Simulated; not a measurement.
# States layer by layer in Zr₂CF₂ MXene monolayer

The density of states of Zr₂CF₂ MXene monolayer, projected onto the atoms of each layer (PBE-D3(BJ), 18 × 18 k-points in the plane). Symbols along the top name the layers, the dashed line is the Fermi level. The brightest or darkest 1 % of values share one colour.

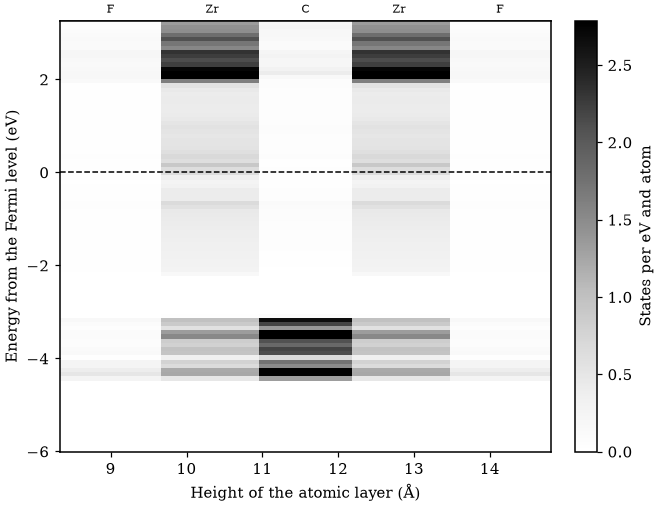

Within 1 eV of the Fermi level the Zr layers at 10.3 and 12.8 Å have the most states, 0.53 per eV and atom, and the F layers at 9.0 and 14.1 Å the fewest, 0.04. Only some of the empty bands were computed, so the map stops below the last of them and may lack states near its top. The sheet is a model: the run doesn't tell whether it can be made.

The run (SCF, bands and DOS, PBE-D3(BJ), Zr2CF2, 5 atoms, k-mesh 18×18×1, cutoff 420 eV) took 34 s on 2 threads of Intel Xeon at 2.50GHz (Skylake/Cascade Lake), shared host.
